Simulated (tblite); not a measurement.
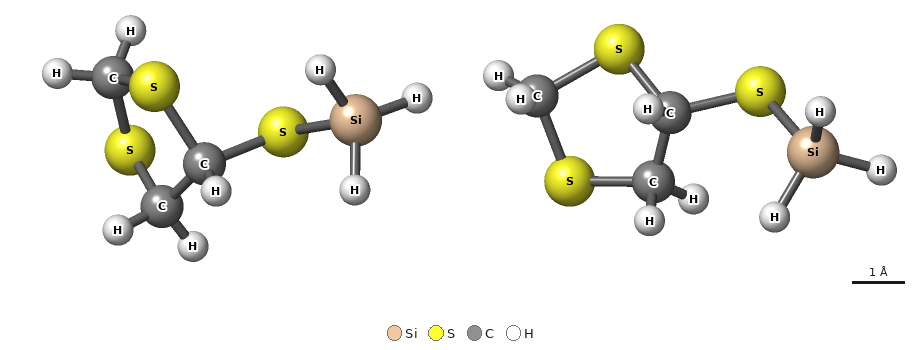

Two geometries of C₃H₈S₃Si (charge +1, multiplicity 2), drawn at one scale. One is the start of a relaxation, the other its converged end. The picture is a ball-and-stick view, seen at a tilt.

Theory: GFN2-xTB geometry optimisation, gas phase in tblite 0.8.0. 

**Which one is relaxed?**

The left one is the relaxed one. The atom that moves furthest after the best rigid fit is an H atom (2.01 Å). By element the largest moves are H 2.01 Å, S 1.90 Å, C 1.07 Å, Si 0.64 Å. Among the contacts that change: S–Si 2.166 → 2.229 Å, C–H 1.136 → 1.092 Å, C–S 1.798 → 1.828 Å, C–H 1.118 → 1.090 Å. Bond angles that change, for instance: S–C–S 97.9° → 112.3°, H–Si–H 107.9° → 118.0°, S–Si–H 108.0° → 99.8°. Groups turn about C–S by about 80°, S–Si by about 30°. After 124 geometry steps the energy has fallen by 80.4 kJ/mol.

Run time: the GFN2-xTB geometry optimisation behind this (15 atoms in its input) needed 1.1 s of wall time on one thread of Arm Neoverse V2, with a peak memory of 0.18 GiB. The host was shared with other jobs.
